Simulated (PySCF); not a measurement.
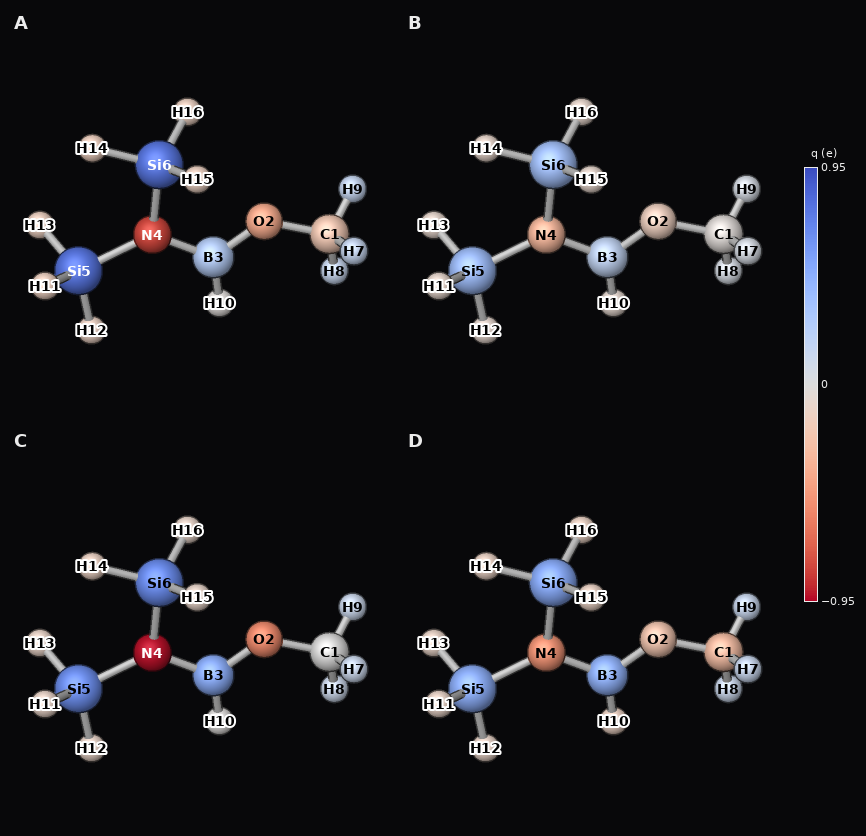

Atomic charges of one calculation by 4 schemes, on one colour scale. The geometry was computed by an optimisation with GFN2-xTB. No frequency run is at hand to confirm it as a minimum. Level of theory: PBE0/pcSseg-1 (PySCF 2.14.0).

> The schemes are ESP-fitted, Hirshfeld, IAO, Mulliken. Which panel shows which?

A IAO, B Hirshfeld, C Mulliken, D ESP-fitted.

List the charges (e), one line for each set of equivalent atoms.

| atom | IAO | Hirshfeld | Mulliken | ESP-fitted |
| --- | --- | --- | --- | --- |
| C1 | −0.19 | −0.02 | −0.01 | −0.27 |
| O2 | −0.39 | −0.14 | −0.54 | −0.22 |
| B3 | 0.24 | 0.17 | 0.46 | 0.43 |
| N4 | −0.80 | −0.31 | −0.92 | −0.49 |
| Si5 | 0.76 | 0.36 | 0.64 | 0.45 |
| Si6 | 0.75 | 0.34 | 0.65 | 0.48 |
| H7 | 0.15 | 0.05 | 0.11 | 0.13 |
| H8 | 0.13 | 0.05 | 0.11 | 0.12 |
| H9 | 0.15 | 0.05 | 0.12 | 0.13 |
| H10 | −0.02 | −0.06 | −0.01 | −0.13 |
| H11 | −0.14 | −0.08 | −0.10 | −0.10 |
| H12 | −0.12 | −0.07 | −0.10 | −0.10 |
| H13 | −0.14 | −0.08 | −0.10 | −0.10 |
| H14 | −0.14 | −0.08 | −0.12 | −0.12 |
| H15 | −0.13 | −0.08 | −0.09 | −0.11 |
| H16 | −0.13 | −0.08 | −0.09 | −0.11 |

The geometry is semi-empirical. Around B, Si such bond lengths and angles can be off by a tenth of an ångström or more and by several degrees, and values that hang on the shape move with them.

Run time: the PBE0/pcSseg-1 NMR shielding run behind this (16 atoms in its input) needed 20 s on one thread (processor not recorded).
